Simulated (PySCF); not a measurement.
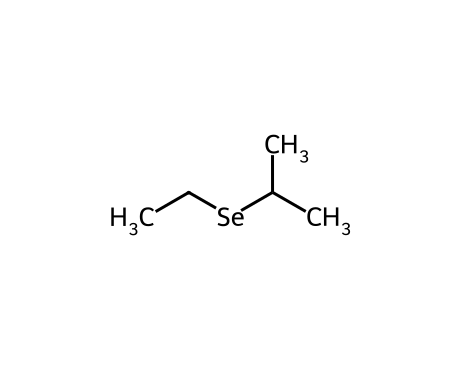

The picture comes from a calculation with PySCF.

2D structure.

Write the SMILES.

CC[Se]C(C)C

What is the molecular formula?

C5H12Se.

An optimisation with GFN2-xTB gave a structure of which point group?

C1. Other conformers may differ.

The PySCF run behind this (18 atoms in its input) took 2.8 min (wall time) on one thread of Arm Neoverse N1, with a peak memory of 1.3 GiB. The host was shared with other jobs, which can slow a run.
